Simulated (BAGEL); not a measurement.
**quartet C2HF2O at 3 levels**

Aim: a comparison of 3 runs (UHF/STO-3G, UHF/3-21G, UHF/6-31G*) of quartet C2HF2O. 

Program for the calculation: BAGEL 1.2.2.

19 further runs of the same task are left out: 2 that didn't finish, 17 set aside as unsound or not needed.

**1. Starting point**

The species is C2HF2O (6 atoms), meant as a quartet with charge 0. SMILES of the parent species: `O=[C]C(F)F`. The coordinates come from a GFN2-xTB relaxation. This is one conformer, not always the lowest. That shape belongs to the parent species and isn't relaxed for this state.

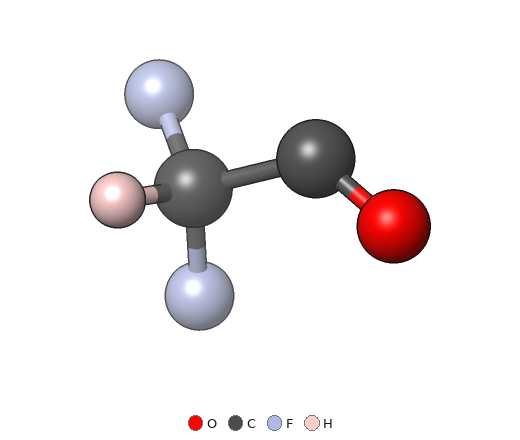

Viewed from a chosen angle; oxygen red, carbon dark grey, fluorine light blue, hydrogen pink.

**2. A single-point energy at UHF/STO-3G (density fitting with qzvpp-jkfit) (run 1)**

Input file input.json:

```json
{ "bagel": [

{
  "title": "molecule",
  "basis": "sto-3g",
  "df_basis": "qzvpp-jkfit",
  "angstrom": true,
  "geometry": [
    { "atom": "O", "xyz": [       0.874420,      -1.726950,       0.579190 ] },
    { "atom": "C", "xyz": [       0.910850,      -0.610640,       0.202210 ] },
    { "atom": "C", "xyz": [      -0.196900,       0.371530,      -0.083060 ] },
    { "atom": "F", "xyz": [      -1.316320,      -0.218130,      -0.568970 ] },
    { "atom": "F", "xyz": [       0.178190,       1.291610,      -0.988950 ] },
    { "atom": "H", "xyz": [      -0.450240,       0.892590,       0.859590 ] }
  ]
},

{
  "title": "uhf",
  "nopen": 3
},

{
  "title": "print",
  "file": "orbitals.molden",
  "orbitals": true
}

]}
```

On the command line:

```
$ BAGEL_NUM_THREADS=1 BAGEL input.json > input.out
```

Output:

```text
* using 1 threads per process

  ===============================================================
  ===============================================================

  *** Geometry ***

  { "atom" : "O", "xyz" : [      1.652414,     -3.263463,      1.094510 ] },
  { "atom" : "C", "xyz" : [      1.721257,     -1.153942,      0.382122 ] },
  { "atom" : "C", "xyz" : [     -0.372087,      0.702090,     -0.156961 ] },
  { "atom" : "F", "xyz" : [     -2.487484,     -0.412206,     -1.075197 ] },
  { "atom" : "F", "xyz" : [      0.336730,      2.440789,     -1.868845 ] },
  { "atom" : "H", "xyz" : [     -0.850830,      1.686751,      1.624390 ] },

  Number of auxiliary basis functions:      399

  Since a DF basis is specified, we compute 2- and 3-index integrals:
    o Being stored without compression. Storage requirement is 0.002 GB

  Number of basis functions:       26
  Number of electrons      :       39

    * METHOD: MOLECULE                             0.11

  *** Open-shell HF ***

  === Nuclear Repulsion ===
   165.4371985482

      * DIIS with orbital gradients will be used.

  === UHF iteration (sto-3g) ===
      0       -344.68155674          0.05845184           0.02
      1       -344.86642678          0.03498145           0.02
      2       -344.95601263          0.01915632           0.02
      3       -345.00024767          0.01042239           0.02
      4       -345.03181006          0.00821923           0.02
      5       -345.05684446          0.00397269           0.02
      6       -345.06130949          0.00268955           0.02
      7       -345.06409855          0.00168343           0.02
      8       -345.06509439          0.00106674           0.02
      9       -345.06574133          0.00061535           0.02
     10       -345.06591844          0.00050171           0.02
     11       -345.06600736          0.00049050           0.02
     12       -345.06615044          0.00047754           0.02
     13       -345.06682939          0.00040234           0.02
     14       -345.06757689          0.00041932           0.02
     15       -345.06753794          0.00033551           0.02
     16       -345.06781557          0.00046650           0.02
     17       -345.06781681          0.00045186           0.02
     18       -345.06785857          0.00027582           0.02
     19       -345.06791885          0.00004119           0.02
     20       -345.06792116          0.00001390           0.02
     21       -345.06792130          0.00000928           0.02
     22       -345.06792130          0.00000531           0.02
     23       -345.06792133          0.00000292           0.02
     24       -345.06792135          0.00000152           0.02
     25       -345.06792135          0.00000055           0.02
     26       -345.06792135          0.00000014           0.02
     27       -345.06792135          0.00000006           0.02
     28       -345.06792135          0.00000003           0.02
     29       -345.06792135          0.00000001           0.02
    * SCF iteration converged.

    * S^2 (UHF) is 3.7558

    * Permanent dipole moment:
           (   -0.236777,    -0.071643,    -0.368238) a.u.

    * METHOD: UHF                                  0.68

    * METHOD: PRINT                                0.00

  ===============================================================
```

Wall time 0.9 s (1 thread of Arm Neoverse V1, shared host).

**3. A single-point energy at UHF/3-21G (density fitting with qzvpp-jkfit) (run 2)**

Input file calc.json:

```json
{ "bagel": [

{
  "title": "molecule",
  "basis": "3-21g",
  "df_basis": "qzvpp-jkfit",
  "angstrom": "true",
  "geometry": [
    { "atom": "O", "xyz": [       0.874420,      -1.726950,       0.579190 ] },
    { "atom": "C", "xyz": [       0.910850,      -0.610640,       0.202210 ] },
    { "atom": "C", "xyz": [      -0.196900,       0.371530,      -0.083060 ] },
    { "atom": "F", "xyz": [      -1.316320,      -0.218130,      -0.568970 ] },
    { "atom": "F", "xyz": [       0.178190,       1.291610,      -0.988950 ] },
    { "atom": "H", "xyz": [      -0.450240,       0.892590,       0.859590 ] }
  ]
},

{ "title": "uhf", "nopen": 3 },

{ "title": "print", "file": "orbitals.molden", "orbitals": "true" }

]}
```

On the command line:

```
$ BAGEL_NUM_THREADS=1 BAGEL calc.json > calc.out
```

Output:

```text
* using 1 threads per process

  ===============================================================
  ===============================================================

  *** Geometry ***

  { "atom" : "O", "xyz" : [      1.652414,     -3.263463,      1.094510 ] },
  { "atom" : "C", "xyz" : [      1.721257,     -1.153942,      0.382122 ] },
  { "atom" : "C", "xyz" : [     -0.372087,      0.702090,     -0.156961 ] },
  { "atom" : "F", "xyz" : [     -2.487484,     -0.412206,     -1.075197 ] },
  { "atom" : "F", "xyz" : [      0.336730,      2.440789,     -1.868845 ] },
  { "atom" : "H", "xyz" : [     -0.850830,      1.686751,      1.624390 ] },

  Number of auxiliary basis functions:      399

  Since a DF basis is specified, we compute 2- and 3-index integrals:
    o Being stored without compression. Storage requirement is 0.007 GB

  Number of basis functions:       47
  Number of electrons      :       39

    * METHOD: MOLECULE                             0.11

  *** Open-shell HF ***

  === Nuclear Repulsion ===
   165.4371985482

      * DIIS with orbital gradients will be used.

  === UHF iteration (3-21g) ===
      0       -347.49792446          0.06863229           0.04
      1       -347.62046676          0.06007987           0.04
      2       -347.70339612          0.04630254           0.04
      3       -347.81276652          0.00868745           0.04
      4       -347.83305772          0.00811868           0.04
      5       -347.85737199          0.00737052           0.04
      6       -347.89040034          0.00345488           0.04
      7       -347.89132926          0.00309089           0.04
      8       -347.89445053          0.00165646           0.04
      9       -347.89561030          0.00109996           0.04
     10       -347.89629846          0.00084746           0.04
     11       -347.89665711          0.00040688           0.04
     12       -347.89675352          0.00034254           0.04
     13       -347.89679353          0.00032735           0.04
     14       -347.89683584          0.00032370           0.04
     15       -347.89697182          0.00031284           0.04
[... 41 lines of this table left out ...]
     57       -347.89825158          0.00000005           0.04
     58       -347.89825158          0.00000004           0.04
     59       -347.89825158          0.00000003           0.04
     60       -347.89825158          0.00000002           0.04
     61       -347.89825158          0.00000002           0.04
     62       -347.89825158          0.00000002           0.04
     63       -347.89825158          0.00000001           0.04
     64       -347.89825158          0.00000001           0.04
    * SCF iteration converged.

    * S^2 (UHF) is 3.7590

    * Permanent dipole moment:
           (   -0.334506,    -0.083528,    -0.725502) a.u.

    * METHOD: UHF                                  2.70

    * METHOD: PRINT                                0.01

  ===============================================================
```

Wall time 3 s (1 thread of Arm Neoverse V1, shared host).

**4. A single-point energy at UHF/6-31G(d) (density fitting with qzvpp-jkfit, spherical functions) (run 3)**

Input file hf.json:

```json
{ "bagel": [

{
  "title": "molecule",
  "basis": "6-31gs.json",
  "df_basis": "qzvpp-jkfit",
  "angstrom": true,
  "geometry": [
    { "atom": "O", "xyz": [    0.874420,   -1.726950,    0.579190 ] },
    { "atom": "C", "xyz": [    0.910850,   -0.610640,    0.202210 ] },
    { "atom": "C", "xyz": [   -0.196900,    0.371530,   -0.083060 ] },
    { "atom": "F", "xyz": [   -1.316320,   -0.218130,   -0.568970 ] },
    { "atom": "F", "xyz": [    0.178190,    1.291610,   -0.988950 ] },
    { "atom": "H", "xyz": [   -0.450240,    0.892590,    0.859590 ] }
  ]
},
{
  "title": "uhf",
  "nopen": 3
},
{
  "title": "print",
  "file": "orbitals.molden",
  "orbitals": true
}

]}
```

The basis set 6-31G* is read from a file made from the Basis Set Exchange's data (not shown).

On the command line:

```
$ BAGEL_NUM_THREADS=1 BAGEL hf.json > hf.out
```

Output:

```text
* using 1 threads per process

  ===============================================================
  ===============================================================

  *** Geometry ***

  { "atom" : "O", "xyz" : [      1.652414,     -3.263463,      1.094510 ] },
  { "atom" : "C", "xyz" : [      1.721257,     -1.153942,      0.382122 ] },
  { "atom" : "C", "xyz" : [     -0.372087,      0.702090,     -0.156961 ] },
  { "atom" : "F", "xyz" : [     -2.487484,     -0.412206,     -1.075197 ] },
  { "atom" : "F", "xyz" : [      0.336730,      2.440789,     -1.868845 ] },
  { "atom" : "H", "xyz" : [     -0.850830,      1.686751,      1.624390 ] },

  Number of auxiliary basis functions:      399

  Since a DF basis is specified, we compute 2- and 3-index integrals:
    o Being stored without compression. Storage requirement is 0.017 GB

  Number of basis functions:       72
  Number of electrons      :       39

    * METHOD: MOLECULE                             0.15

  *** Open-shell HF ***

  === Nuclear Repulsion ===
   165.4371985482

      * DIIS with orbital gradients will be used.

  === UHF iteration (6-31gs.json) ===
      0       -349.34579578          0.05586646           0.07
      1       -349.45390308          0.05247860           0.07
      2       -349.54308435          0.04260296           0.07
      3       -349.72155225          0.00562385           0.07
      4       -349.74231132          0.00535695           0.07
      5       -349.76037047          0.00556854           0.07
      6       -349.76894434          0.00548830           0.07
      7       -349.81236119          0.00472837           0.07
      8       -349.81354042          0.00170831           0.07
      9       -349.81305834          0.00323001           0.07
     10       -349.81675337          0.00092179           0.07
     11       -349.81757368          0.00071426           0.07
     12       -349.81811233          0.00038515           0.07
     13       -349.81831779          0.00019741           0.07
     14       -349.81835950          0.00016300           0.07
     15       -349.81838167          0.00015783           0.07
[... 46 lines of this table left out ...]
     62       -349.81932773          0.00000004           0.07
     63       -349.81932773          0.00000003           0.07
     64       -349.81932773          0.00000003           0.07
     65       -349.81932773          0.00000002           0.07
     66       -349.81932773          0.00000002           0.07
     67       -349.81932773          0.00000001           0.07
     68       -349.81932773          0.00000001           0.07
     69       -349.81932773          0.00000001           0.07
    * SCF iteration converged.

    * S^2 (UHF) is 3.7631

    * Permanent dipole moment:
           (   -0.297362,    -0.007860,    -0.661547) a.u.

    * METHOD: UHF                                  4.94

    * METHOD: PRINT                                0.01

  ===============================================================
```

Run time: 5.4 s. Hardware: 1 thread of Arm Neoverse V1, shared host.

**5. The series**

| run | level | energy (Eh) | dipole moment (D) | ⟨S²⟩ | wall time |
| --- | --- | --- | --- | --- | --- |
| 1 | UHF/STO-3G (density fitting with qzvpp-jkfit) | -345.067921 | 1.13 | 3.756 | 0.9 s |
| 2 | UHF/3-21G (density fitting with qzvpp-jkfit) | -347.898252 | 2.04 | 3.759 | 3 s |
| 3 | UHF/6-31G* (density fitting with qzvpp-jkfit, spherical functions) | -349.819328 | 1.84 | 3.763 | 5.4 s |

**6. What came out**

```
            quantity          value
 run 3: total energy  -349.81933 Eh
run 3: dipole moment         1.84 D
         run 3: ⟨S²⟩          3.763
```

In words: The dipole moment (its size) runs from 1.13 D (UHF/STO-3G) to 2.04 D (UHF/3-21G). In run 1 the basis is minimal, so the values are rough. All runs together took 9.3 s, the longest 5.4 s.
